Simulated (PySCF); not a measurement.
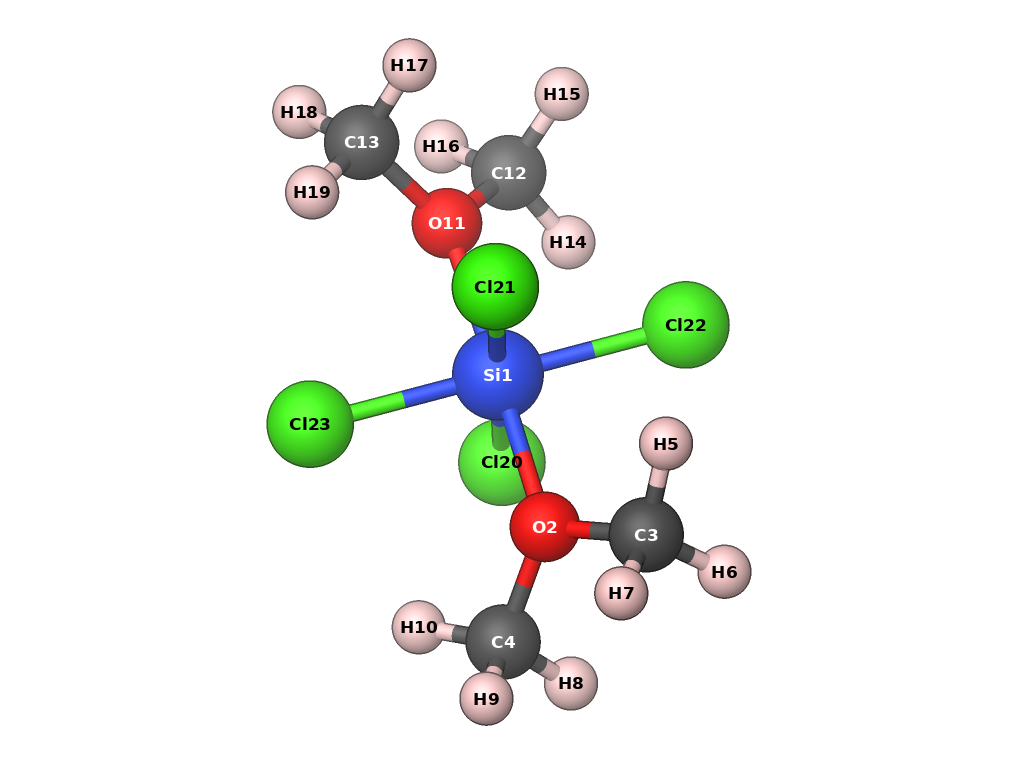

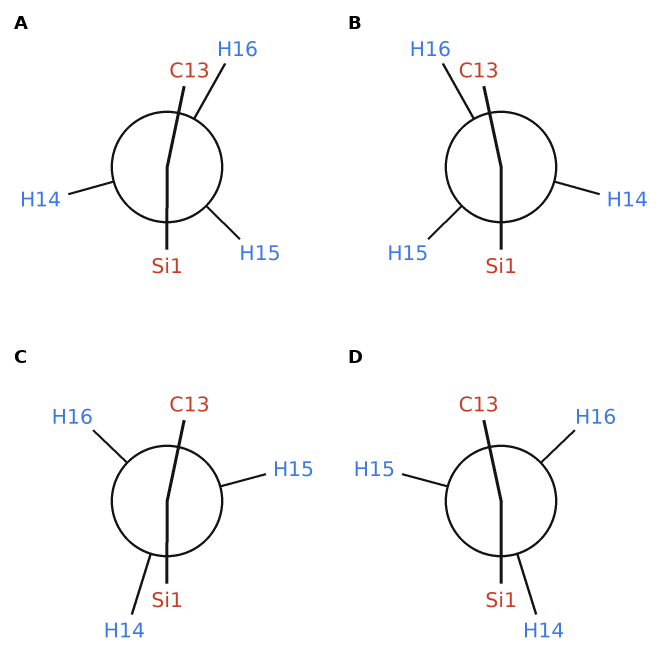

Atoms fade into the background with distance from the viewer. Bonds that would overlap in a projection are set slightly apart. The geometry was computed by an optimisation with PBE0-D3(BJ)/def2-SVP. No frequency run is at hand to confirm it as a minimum.

Q: Which Newman projection shows the view along O11–C12, with O11 in front?

A: C. The torsion angle Si1–O11–C12–H14 is 15°, synperiplanar (eclipsed).

Run time: the PBE0-D3(BJ)/def2-SVP geometry optimisation behind this (23 atoms in its input) took 6.9 min (wall time) on 2 threads of Intel Xeon Platinum 8259CL, with a peak memory of 1.5 GiB. The host was shared, so the time is rough.
